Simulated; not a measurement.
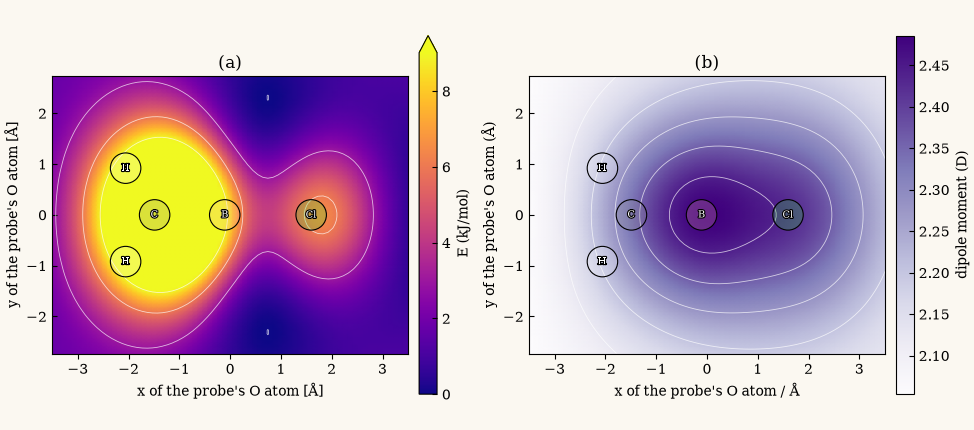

CH₂BCl (SMILES C=BCl) with the probe H2O. 
- The probe is moved over a plane parallel to the molecule's main plane, 3.10 Å above it.
- First axis: x of the probe's O atom. Second axis: y of the probe's O atom.
- Nothing is relaxed (molecule and probe rigid, the probe upright with O nearest the plane).
- The grid has 19 × 15 points; 209 points were computed and 76 follow by symmetry.
- Energies are in kJ/mol, from the lowest grid point.
- Computed with an electronic-structure code, RHF/def2-SVPD.

Panel (a) is the energy and panel (b) the computed dipole moment on the same grid.

In the figure: a smooth colour map with a few white contour lines, labelled circles for the molecule's atoms, projected on the plane, one colour for all values above the top of the scale. Between grid points the surface is interpolated.

How does the dipole moment vary over the map, and what is it at the lowest grid point?

Answer. Leaving out the highest fifth of the energies, it runs from 2.05 D at x of the probe's O atom = −3.51 Å, y of the probe's O atom = 0.00 Å to 2.48 D at x of the probe's O atom = 0.39 Å, y of the probe's O atom = 0.00 Å. At the lowest grid point, x of the probe's O atom = 0.78 Å, y of the probe's O atom = −2.34 Å, it is 2.23 D.

Timing: the run behind this (8 atoms in its input) needed 7.9 min on one thread of Arm Neoverse V2. Launch command: `dft run input.yaml --threads 1 --pin off --max-ram 2560MiB --backend cpu --events-out ev --progress --plain --runs-dir out`. The host was shared, so the time is rough. The program was a development build.
